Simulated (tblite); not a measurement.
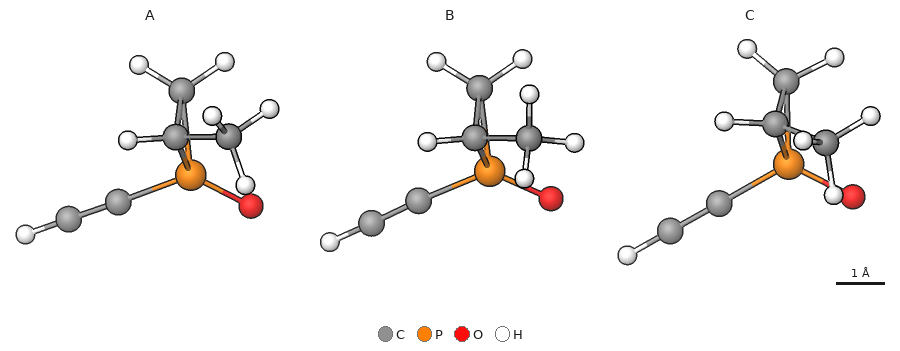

3 geometries from one relaxation of C5H7OP, in shuffled order. The picture is a ball-and-stick view, seen from a free direction.

Theory: tblite, GFN2-xTB geometry optimisation, gas phase. 

**Put them in the order of the run, from the start to the converged end.**

C, A, B. They are steps 0, 60, 96, at +15.6 kcal/mol, +1.74 kcal/mol relative to the last. After 96 geometry steps the energy has fallen by 15.6 kcal/mol. An H atom moves most after the best rigid fit: 1.16 Å. Largest moves by element: H 1.16 Å, C 0.30 Å, O 0.20 Å, P 0.16 Å. Near-neighbour distances that change, for instance: C–C 1.491 → 1.565 Å, O–P 1.517 → 1.467 Å, C–H 1.125 → 1.080 Å, C–P 1.848 → 1.814 Å. Bond angles that change, for instance: C–P–C 120.5° → 110.1°, O–P–C 116.6° → 124.6°, C–C–C 124.7° → 116.9°. Groups turn about C–C by about 60°. Cost: 0.9 s on 1 thread of Arm Neoverse N1 (shared host).
